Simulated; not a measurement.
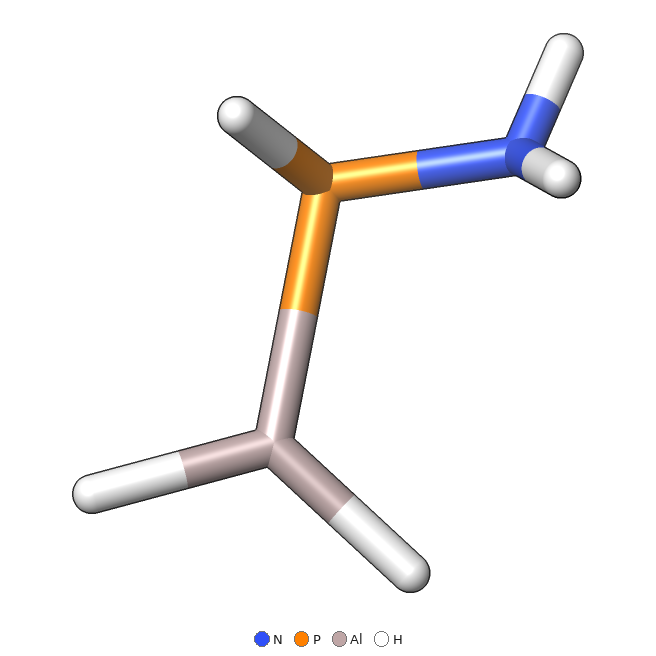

The structure as it stands in the input.

The calculation was set up as follows.

```yaml
crystal:
  periodic: [false, false, false]
  atoms:
    - {symbol: N, position_ang: [-1.416614, 0.411980, -0.638647]}
    - {symbol: P, position_ang: [-0.421636, 0.569564, 0.743316]}
    - {symbol: Al, position_ang: [1.242160, -1.020539, 0.493617]}
    - {symbol: H, position_ang: [-2.287146, 0.916824, -0.581285]}
    - {symbol: H, position_ang: [-1.011738, 0.490681, -1.557611]}
    - {symbol: H, position_ang: [0.410961, 1.712325, 0.519013]}
    - {symbol: H, position_ang: [2.521720, -0.857939, 1.419834]}
    - {symbol: H, position_ang: [1.054393, -2.280098, -0.454036]}
basis:
  gaussian: {orbitals: def2-SVP}
hamiltonian: {xc: {name: r2SCAN}}
md: {timestep: 0.5 fs, n_steps: 30, ensemble: nve, temperature: 700, initial_velocities: maxwell_boltzmann, seed: 226}
```

It was started with:

```sh
dft run in.yaml --threads 2 --pin off --events-out ev --progress --plain --max-ram 4352MiB
```

Output (its end):

```
mean field -17447.80438744 eV, -641.1949846919 hartree, gradient 1.0e-5 eV, S^2 0.000000; 1 other end points of the search recorded, 0 dependent functions left out
the calculation of the forces begins
reference -17447.80439855 eV, -641.1949851001 hartree; 20, 20 occupied and 55, 55 virtual orbitals, 862 factors
md step    30: t =    15.00 fs  T =   308.1 K  F+E_penalty+E_count = -17447.80438744 eV  E_kin = 0.238976 eV  conserved = -17447.56541164 eV  (27 SCF iters)
Total energy: -17447.80439855 eV, -641.1949851001 hartree
Atom 0 at    -1.413549     0.415234    -0.619888 Å, force    -0.627010    -0.327382    -2.604404 eV/Å
Atom 1 at    -0.421301     0.565344     0.747439 Å, force     0.065366     0.307950     0.036474 eV/Å
Atom 2 at     1.255033    -1.023513     0.490004 Å, force    -0.822726     0.835242     0.248614 eV/Å
Atom 3 at    -2.250215     0.973711    -0.761856 Å, force    -0.235327     0.163457     1.055985 eV/Å
Atom 4 at    -1.086666     0.366575    -1.612750 Å, force     0.474119    -0.309781     1.258744 eV/Å
Atom 5 at     0.394999     1.693479     0.419756 Å, force     0.379899     0.308165     0.282823 eV/Å
Atom 6 at     2.373584    -0.788193     1.546149 Å, force     0.538412    -0.215837     0.140219 eV/Å
Atom 7 at     0.859012    -2.099711    -0.536027 Å, force     0.227266    -0.761811    -0.418455 eV/Å
Dipole moment:     0.129754     0.060730    -0.365468 e Å
```

The calculation finished and met its thresholds.

The run behind this (8 atoms in its input) took 60 s (wall time) on 2 threads of Arm Neoverse V2. The host was shared, and the program was a development build.
